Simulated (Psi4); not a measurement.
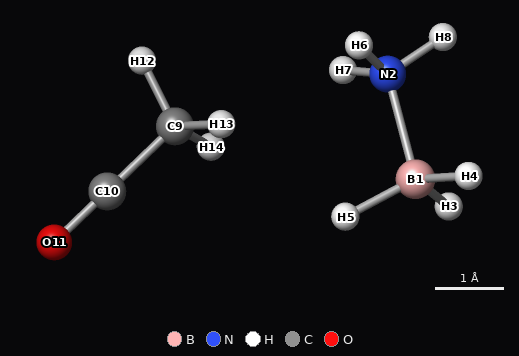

**Figure 1.** The input geometry (ball-and-stick view, seen at a tilt; atoms are numbered from 1 in the order of the input). Bond lengths as drawn: B–H 1.21 Å, B–N 1.64 Å, C–C 1.42 Å, C–H 1.10 Å, C–O 1.11 Å and H–N 1.01 Å.

# Interaction calculation, with input and output: C2H9BNO (charge +1) (part 1 of 2)

System: C2H9BNO, charge +1.
Method: SAPT0-D3BJ/jun-cc-pV(D+d)Z, RHF (Psi4 1.11).

## The input (run.py)
```python
import psi4

psi4.set_memory(1600000000)
psi4.set_num_threads(1)
psi4.core.set_output_file('psi4.out', False)

geom = psi4.geometry("""
0 1
B     -0.202830     0.257950    -0.768420
N      0.194970    -0.247950     0.738680
H     -0.089730    -0.721250    -1.474020
H     -1.344120     0.656850    -0.680220
H      0.592880     1.133750    -1.031420
H      0.129270     0.514150     1.405680
H      1.145080    -0.604150     0.762280
H     -0.425520    -0.989350     1.047480
--
1 1
C      3.713530     0.177160     0.306890
C      4.512470     1.141210    -0.358640
O      5.138730     1.896010    -0.880050
H      4.139470     0.005650     1.304240
H      2.691660     0.571150     0.385440
H      3.726740    -0.748390    -0.283550
units angstrom
symmetry c1
no_reorient
no_com
""")

psi4.set_options({
    'basis': 'jun-cc-pV(D+d)Z',
    'scf_type': 'df',
    'freeze_core': 'true',
})

result, w = psi4.energy("sapt0-d3bj", molecule=geom, return_wfn=True)
print(f'total energy {result:.8f} hartree = {result * 27.211386:.5f} eV')
```

Launched with:
```bash
python run.py
```

## The program's output
```
=> Loading Basis Set <=

    Name: JUN-CC-PV(D+D)Z
    Role: ORBITAL
    Keyword: BASIS

   => Loading Basis Set <=

    Name: JUN-CC-PV(D+D)Z
    Role: ORBITAL
    Keyword: BASIS

  //>>>>>>>>>>>>>>>>>>>>>>>>>>>>>>>>>>>//
  //              Dimer HF             //
  //<<<<<<<<<<<<<<<<<<<<<<<<<<<<<<<<<<<//

   => Loading Basis Set <=

    Name: JUN-CC-PV(D+D)Z
    Role: ORBITAL
    Keyword: BASIS

         ---------------------------------------------------------
                                   SCF
                              RHF Reference
                        1 Threads,   1525 MiB Core
         ---------------------------------------------------------

  ==> Geometry <==

    Molecular point group: c1
    Full point group: C1

    Geometry (in Angstrom), charge = 1, multiplicity = 1:

       Center              X                  Y                   Z               Mass
    ------------   -----------------  -----------------  -----------------  -----------------
         B           -0.202830000000     0.257950000000    -0.768420000000    11.009305360000
         N            0.194970000000    -0.247950000000     0.738680000000    14.003074004430
         H           -0.089730000000    -0.721250000000    -1.474020000000     1.007825032230
         H           -1.344120000000     0.656850000000    -0.680220000000     1.007825032230
         H            0.592880000000     1.133750000000    -1.031420000000     1.007825032230
         H            0.129270000000     0.514150000000     1.405680000000     1.007825032230
         H            1.145080000000    -0.604150000000     0.762280000000     1.007825032230
         H           -0.425520000000    -0.989350000000     1.047480000000     1.007825032230
         C            3.713530000000     0.177160000000     0.306890000000    12.000000000000
         C            4.512470000000     1.141210000000    -0.358640000000    12.000000000000
         O            5.138730000000     1.896010000000    -0.880050000000    15.994914619570
         H            4.139470000000     0.005650000000     1.304240000000     1.007825032230
         H            2.691660000000     0.571150000000     0.385440000000     1.007825032230
         H            3.726740000000    -0.748390000000    -0.283550000000     1.007825032230

  Running in c1 symmetry.

  Rotational constants: A =      0.31156  B =      0.01778  C =      0.01710 [cm^-1]
  Rotational constants: A =   9340.26766  B =    533.17214  C =    512.66317 [MHz]
  Nuclear repulsion =  154.214033427658080

  Charge       = 1
  Multiplicity = 1
  Electrons    = 40
  Nalpha       = 20
  Nbeta        = 20

  ==> Algorithm <==

  SCF Algorithm Type is DF.
  DIIS enabled.
  MOM disabled.
  Fractional occupation disabled.
  Guess Type is SAD.
  Energy threshold   = 1.00e-08
  Density threshold  = 1.00e-08
  Integral threshold = 1.00e-12

  ==> Primary Basis <==

  Basis Set: JUN-CC-PV(D+D)Z
    Blend: JUN-CC-PV(D+D)Z
    Number of shells: 67
    Number of basis functions: 135
    Number of Cartesian functions: 140
    Spherical Harmonics?: true
    Max angular momentum: 2

   => Loading Basis Set <=

    Name: (JUN-CC-PV(D+D)Z AUX)
    Role: JKFIT
    Keyword: DF_BASIS_SCF

  ==> Integral Setup <==

  DFHelper Memory: AOs need 0.083 GiB; user supplied 1.118 GiB.
  SCF_SUBTYPE=INCORE selected. In-core MEM_DF algorithm will be used.
  Using in-core AOs.

  ==> MemDFJK: Density-Fitted J/K Matrices <==

    J tasked:                   Yes
    K tasked:                   Yes
    wK tasked:                   No
    Memory [MiB]:              1144
    Algorithm:                 Core
    Schwarz Cutoff:           1E-12
    Mask sparsity (%):       5.5199
    Fitting Condition:        1E-10

   => Auxiliary Basis Set <=

  Basis Set: (JUN-CC-PV(D+D)Z AUX)
    Blend: JUN-CC-PVDZ-JKFIT
    Number of shells: 216
    Number of basis functions: 602
    Number of Cartesian functions: 680
    Spherical Harmonics?: true
    Max angular momentum: 3

  Minimum eigenvalue in the overlap matrix is 1.3507632240E-04.
  Reciprocal condition number of the overlap matrix is 1.6111201223E-05.
    Using symmetric orthogonalization.

  ==> Pre-Iterations <==

  SCF Guess: Superposition of Atomic Densities via on-the-fly atomic UHF (no occupation information).

   -------------------------
    Irrep   Nso     Nmo
   -------------------------
     A        135     135
   -------------------------
    Total     135     135
   -------------------------

  ==> Iterations <==

                           Total Energy        Delta E     RMS |[F,P]|

   @DF-RHF iter SAD:  -233.70595369722301   -2.33706e+02   0.00000e+00
   @DF-RHF iter   1:  -234.50324396964189   -7.97290e-01   4.15001e-03 DIIS/ADIIS
   @DF-RHF iter   2:  -234.64768477502287   -1.44441e-01   2.40772e-03 DIIS/ADIIS
   @DF-RHF iter   3:  -234.68807164564498   -4.03869e-02   7.11327e-04 DIIS/ADIIS
   @DF-RHF iter   4:  -234.69270049741436   -4.62885e-03   2.02950e-04 DIIS/ADIIS
   @DF-RHF iter   5:  -234.69328338467403   -5.82887e-04   4.98906e-05 DIIS
   @DF-RHF iter   6:  -234.69332004420727   -3.66595e-05   1.48586e-05 DIIS
   @DF-RHF iter   7:  -234.69332366183374   -3.61763e-06   3.08709e-06 DIIS
   @DF-RHF iter   8:  -234.69332382660821   -1.64774e-07   8.00331e-07 DIIS
   @DF-RHF iter   9:  -234.69332383704773   -1.04395e-08   2.11060e-07 DIIS
   @DF-RHF iter  10:  -234.69332383790618   -8.58449e-10   5.70571e-08 DIIS
   @DF-RHF iter  11:  -234.69332383799798   -9.18021e-11   2.35507e-08 DIIS
   @DF-RHF iter  12:  -234.69332383802276   -2.47837e-11   9.13827e-09 DIIS
  Energy and wave function converged.

  ==> Post-Iterations <==

    Orbital Energies [Eh]
    ---------------------

    Doubly Occupied:

       1A    -20.978164     2A    -15.780182     3A    -11.720645
       4A    -11.552381     5A     -7.653754     6A     -1.829288
       7A     -1.382173     8A     -1.355472     9A     -1.070686
      10A     -0.967086    11A     -0.955473    12A     -0.955118
      13A     -0.867862    14A     -0.855750    15A     -0.847593
      16A     -0.839867    17A     -0.837655    18A     -0.633875
      19A     -0.536297    20A     -0.527377

    Virtual:

      21A     -0.138004    22A     -0.137234    23A     -0.116375
      24A     -0.080649    25A     -0.070351    26A     -0.053148
      27A     -0.035043    28A     -0.028441    29A     -0.021594
      30A     -0.013002    31A      0.001390    32A      0.007620
      33A      0.016035    34A      0.039941    35A      0.045698
      36A      0.056233    37A      0.061414    38A      0.070261
      39A      0.098604    40A      0.104995    41A      0.121433
      42A      0.143521    43A      0.146727    44A      0.150902
      45A      0.176195    46A      0.197061    47A      0.204758
      48A      0.207399    49A      0.221677    50A      0.247417
      51A      0.286036    52A      0.295510    53A      0.338298
      54A      0.420220    55A      0.423077    56A      0.449166
      57A      0.494703    58A      0.518137    59A      0.523237
      60A      0.535622    61A      0.564929    62A      0.600865
      63A      0.615975    64A      0.644568    65A      0.678464
      66A      0.701137    67A      0.754263    68A      0.759092
      69A      0.763395    70A      0.799803    71A      0.841882
      72A      0.861699    73A      0.869571    74A      0.881906
      75A      0.907503    76A      0.919986    77A      0.951538
      78A      0.970533    79A      0.990132    80A      1.022619
      81A      1.029334    82A      1.049969    83A      1.052379
      84A      1.166755    85A      1.180624    86A      1.257529
      87A      1.293225    88A      1.302394    89A      1.332683
      90A      1.384796    91A      1.438902    92A      1.448605
      93A      1.452900    94A      1.464281    95A      1.472178
      96A      1.536995    97A      1.574850    98A      1.654476
      99A      1.660981   100A      1.735428   101A      1.795767
     102A      1.838546   103A      1.857042   104A      1.865306
     105A      1.915923   106A      1.930519   107A      1.942534
     108A      1.968081   109A      1.974702   110A      2.095324
     111A      2.096634   112A      2.100053   113A      2.201057
     114A      2.209661   115A      2.233078   116A      2.324639
     117A      2.329546   118A      2.443591   119A      2.474859
     120A      2.479394   121A      2.506191   122A      2.521325
     123A      2.550677   124A      2.557014   125A      2.649297
     126A      2.663643   127A      2.680896   128A      2.682610
     129A      2.893571   130A      2.935014   131A      3.178809
     132A      3.190206   133A      3.371858   134A      3.374896
     135A      3.906232

    Final Occupation by Irrep:
              A
    DOCC [    20 ]
    NA   [    20 ]
    NB   [    20 ]

  @DF-RHF Final Energy:  -234.69332383802276

   => Energetics <=

    Nuclear Repulsion Energy =            154.2140334276580802
    One-Electron Energy =                -613.5213181120147965
    Two-Electron Energy =                 224.6139608463339528
    Total Energy =                       -234.6933238380227635

Computation Completed

Properties will be evaluated at   0.000000,   0.000000,   0.000000 [a0]

Properties computed using the SCF density matrix

 Multipole Moments:

 ------------------------------------------------------------------------------------
     Multipole            Electronic (a.u.)      Nuclear  (a.u.)        Total (a.u.)
 ------------------------------------------------------------------------------------

 L = 1.  Multiply by 2.5417464519 to convert [e a0] to [Debye]
 Dipole X            :       -183.7997363          191.5846109            7.7848746
 Dipole Y            :        -42.0326841           42.4258822            0.3931981
 Dipole Z            :         10.6436271           -8.6669076            1.9767195
 Magnitude           :                                                    8.0415357

 ------------------------------------------------------------------------------------

	total time  =          3 seconds =       0.05 minutes

  //>>>>>>>>>>>>>>>>>>>>>>>>>>>>>>>>>>>//
  //            Monomer A HF           //
  //<<<<<<<<<<<<<<<<<<<<<<<<<<<<<<<<<<<//

  ==> Geometry <==

    Molecular point group: c1
    Full point group: C1

    Geometry (in Angstrom), charge = 0, multiplicity = 1:

       Center              X                  Y                   Z               Mass
    ------------   -----------------  -----------------  -----------------  -----------------
         B           -0.202830000000     0.257950000000    -0.768420000000    11.009305360000
         N            0.194970000000    -0.247950000000     0.738680000000    14.003074004430
         H           -0.089730000000    -0.721250000000    -1.474020000000     1.007825032230
         H           -1.344120000000     0.656850000000    -0.680220000000     1.007825032230
         H            0.592880000000     1.133750000000    -1.031420000000     1.007825032230
         H            0.129270000000     0.514150000000     1.405680000000     1.007825032230
         H            1.145080000000    -0.604150000000     0.762280000000     1.007825032230
         H           -0.425520000000    -0.989350000000     1.047480000000     1.007825032230
      Gh(C)           3.713530000000     0.177160000000     0.306890000000    12.000000000000
      Gh(C)           4.512470000000     1.141210000000    -0.358640000000    12.000000000000
      Gh(O)           5.138730000000     1.896010000000    -0.880050000000    15.994914619570
      Gh(H)           4.139470000000     0.005650000000     1.304240000000     1.007825032230
      Gh(H)           2.691660000000     0.571150000000     0.385440000000     1.007825032230
      Gh(H)           3.726740000000    -0.748390000000    -0.283550000000     1.007825032230

  Running in c1 symmetry.

  Rotational constants: A =      0.31156  B =      0.01778  C =      0.01710 [cm^-1]
  Rotational constants: A =   9340.26766  B =    533.17214  C =    512.66317 [MHz]
  Nuclear repulsion =   40.754556909782785

  Charge       = 0
  Multiplicity = 1
  Electrons    = 18
  Nalpha       = 9
  Nbeta        = 9

  ==> Iterations <==

                           Total Energy        Delta E     RMS |[F,P]|

   @DF-RHF iter SAD:   -81.98589376567003   -8.19859e+01   0.00000e+00
   @DF-RHF iter   1:   -82.52812141356659   -5.42228e-01   2.88729e-03 DIIS/ADIIS
   @DF-RHF iter   2:   -82.61252423784286   -8.44028e-02   1.13213e-03 DIIS/ADIIS
   @DF-RHF iter   3:   -82.62407794328975   -1.15537e-02   2.62879e-04 DIIS/ADIIS
   @DF-RHF iter   4:   -82.62511068969145   -1.03275e-03   7.96275e-05 DIIS
   @DF-RHF iter   5:   -82.62518960193447   -7.89122e-05   1.37710e-05 DIIS
   @DF-RHF iter   6:   -82.62519414317562   -4.54124e-06   2.30112e-06 DIIS
   @DF-RHF iter   7:   -82.62519426924132   -1.26066e-07   4.50028e-07 DIIS
   @DF-RHF iter   8:   -82.62519427367548   -4.43416e-09   8.05337e-08 DIIS
   @DF-RHF iter   9:   -82.62519427384090   -1.65429e-10   1.16319e-08 DIIS
   @DF-RHF iter  10:   -82.62519427384579   -4.88853e-12   1.93000e-09 DIIS
  Energy and wave function converged.

  ==> Post-Iterations <==

    Final Occupation by Irrep:
              A
    DOCC [     9 ]
    NA   [     9 ]
    NB   [     9 ]

  @DF-RHF Final Energy:   -82.62519427384579

   => Energetics <=

    Nuclear Repulsion Energy =             40.7545569097827851
    One-Electron Energy =                -190.8948647292547776
    Two-Electron Energy =                  67.5151135456261926
    Total Energy =                        -82.6251942738457927

Computation Completed

Properties will be evaluated at   0.000000,   0.000000,   0.000000 [a0]

Properties computed using the SCF density matrix

 Multipole Moments:

 ------------------------------------------------------------------------------------
     Multipole            Electronic (a.u.)      Nuclear  (a.u.)        Total (a.u.)
```

Cost: the Psi4 run behind this (14 atoms in its input) needed 15 s of wall time on one thread of AMD EPYC 7R43 (Zen 3). The host was shared with other jobs, which can slow a run.
